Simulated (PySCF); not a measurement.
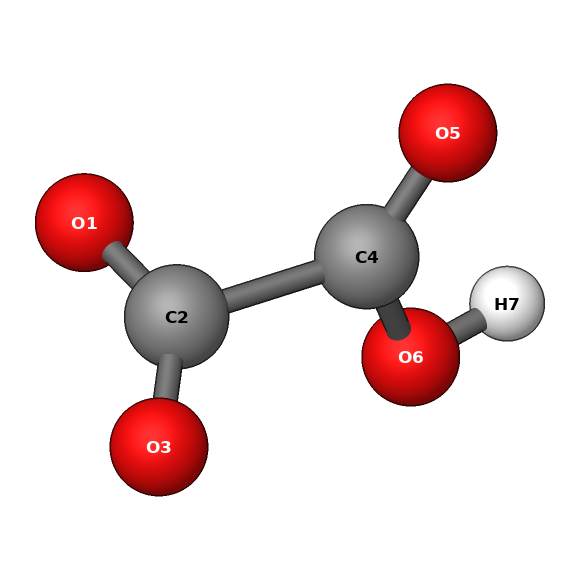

State: charge −1, singlet. Geometry: a frame of a GFN2-xTB molecular-dynamics simulation, not a minimum. Properties computed with GIAO PBE0/pcSseg-1 NMR shielding, non-relativistic, gas phase (PySCF 2.14.0). Principal shieldings σ11 ≤ σ22 ≤ σ33, span Ω = σ33 − σ11, skew κ = 3(σiso − σ22)/Ω.

Which C atom has the most anisotropic shielding?

C2, with a span of 193 ppm.

Give the shielding tensors of the C atoms.

```tsv
atom	σ11	σ22	σ33	σiso	Ω	κ
C2	−80.3	40.5	112.7	24.3	193.0	−0.25
C4	−93.3	44.1	77.2	9.3	170.4	−0.61
```

Shieldings and span in ppm.

Run time: the PBE0/pcSseg-1 NMR shielding run behind this (7 atoms in its input) took 8.6 s of wall time on one thread of Arm Neoverse N1, with a peak memory of 0.5 GiB. The host was shared with other jobs, which can slow a run.
